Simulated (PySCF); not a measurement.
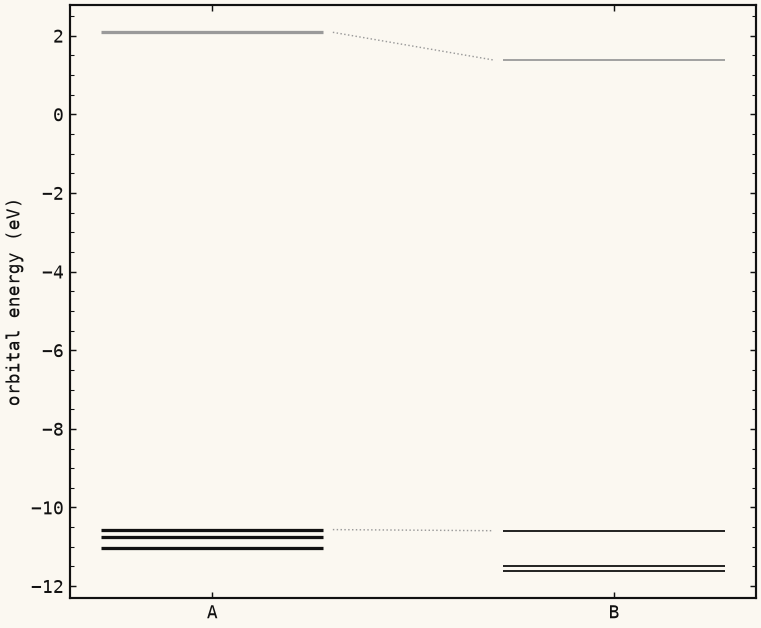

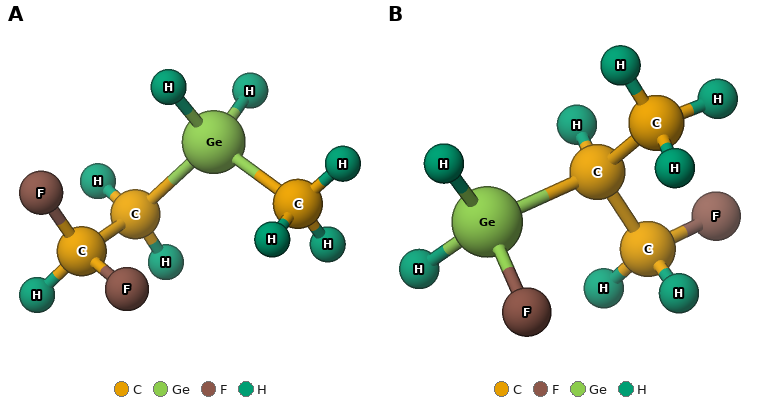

Related molecules: A is C₃H₈F₂Ge, SMILES [CH3][GeH2][CH2]C(F)F, singlet; B is C₃H₈F₂Ge, SMILES C[C@@H](CF)[GeH2][F], singlet. Frontier orbital energies, ωB97X-D/def2-SVPD with PySCF 2.14.0, at a GFN2-xTB geometry (no frequency check); drawn are at most three filled levels and, in grey, the LUMO with any level within 0.03 eV of it; dotted lines join the HOMOs and the LUMOs.

Q: What does the change do to the frontier levels?

A: From A to B the HOMO hardly moves and the LUMO falls by 0.70 eV, so the separation goes from 12.65 to 11.97 eV.

Limits of at least one run: empty levels above zero depend strongly on the basis; one conformer of a flexible molecule; the tight-binding geometry is rougher than a DFT one and adds to the error.

Timing: of two timed runs behind this (TDDFT wB97X-D/def2-SVPD; inputs of 14 atoms), the shorter took 53 s of wall time and the longer 54 s, on one thread of Arm Neoverse V1. The hosts were shared, so the times are rough.
